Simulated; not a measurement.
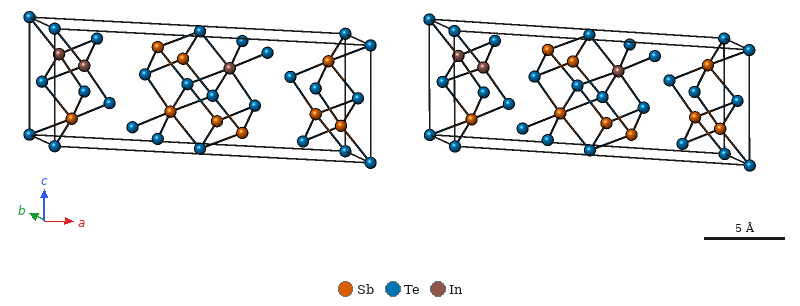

Two geometries of solid InSb3Te6 (built on the tetradymite host type), drawn at one scale. One is the start of a relaxation, the other its converged end. Style: ball-and-stick. Shown: the conventional cell (2 times the calculation's cell), slightly off an axis. Lengths and directions refer to the drawn axes.

Computed with DFT, PBE-D3(BJ), plane waves, PAW. (plane-wave cutoff 420 eV; k-point mesh 6 × 6 × 4; occupations fermi dirac; smearing width 0.02 eV; no spin polarisation; cell and atoms relaxed; force threshold 0.005 eV/Å)

> Which geometry has the lower energy?

The right one is the relaxed one. The atom that moves furthest relative to the cell is a Te atom (0.23 Å along [−2 0 −1]). By element the largest moves are Te 0.23 Å, Sb 0.13 Å, In 0.10 Å. The drawn cell changes as follows: a 21.374 → 19.977 Å (−6.5 %), b 4.313 → 4.281 Å (−0.7 %), c 7.470 → 7.347 Å (−1.6 %), β 96.7° → 97.6°; the volume changes by −8.9 %. Some distances before and after: Te–Te 4.082 → 3.556 Å, Te–Te 4.082 → 3.598 Å, In–Te 3.187 → 3.083 Å, Sb–Te 3.015 → 2.932 Å. Bond angles that change, for instance: In–Te–In 85.2° → 88.0°, Te–In–Te 85.2° → 88.0°, Te–In–Te 91.7° → 89.2°. The space group stays Cm (No. 8). After 6 accepted moves (8 points after the start) the energy has fallen by 29.3 meV per atom. The largest force component goes from 0.52 to 0.0036 eV/Å. The pressure goes from −2.32 to 0.00 GPa. The line search rejected the trial step at point 4 of the run. The SCF was repeated once at an unchanged geometry on a basis and grid sized afresh for the cell, which shifted the energy by 0.5 meV per atom at most. Cost: 5.6 min on 4 threads of Arm Neoverse V1, on a shared host, peak memory 1.6 GiB.
